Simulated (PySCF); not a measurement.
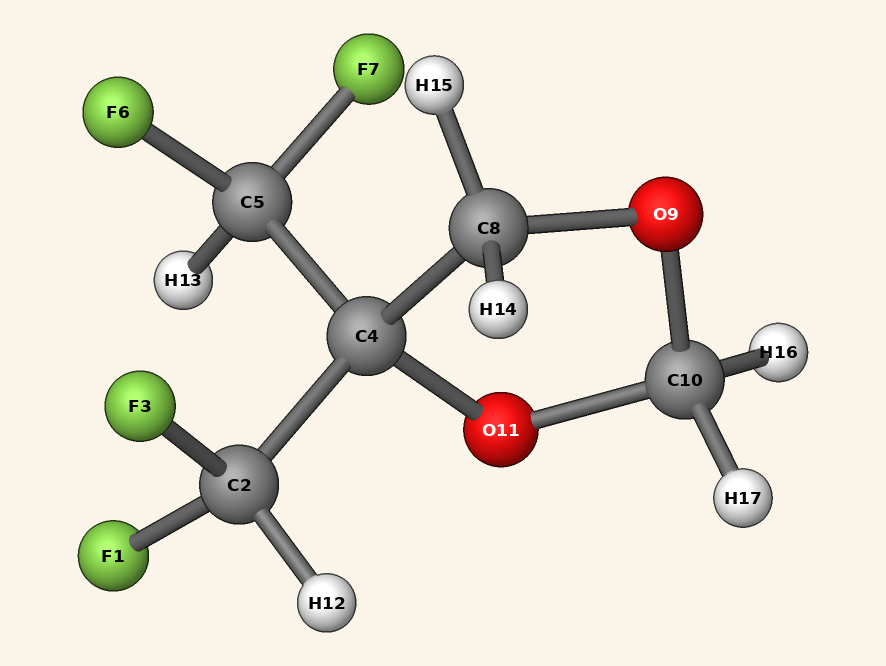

The questions are on isotropic NMR shieldings of the O atoms. The computed structure is the end point of a PBE0-D3(BJ)/def2-SVP optimisation. No frequency run is at hand to confirm it as a minimum. Method: GIAO PBE0/pcSseg-1 NMR shielding, non-relativistic, IEF-PCM chloroform (PySCF 2.14.0).

Give the isotropic NMR shieldings of the O atoms atom by atom.

| atom | σ (ppm) |
| --- | --- |
| O9 | 259.0 |
| O11 | 247.7 |

The PBE0/pcSseg-1 NMR shielding run behind this (17 atoms in its input) needed 71 s on one thread (processor not recorded).
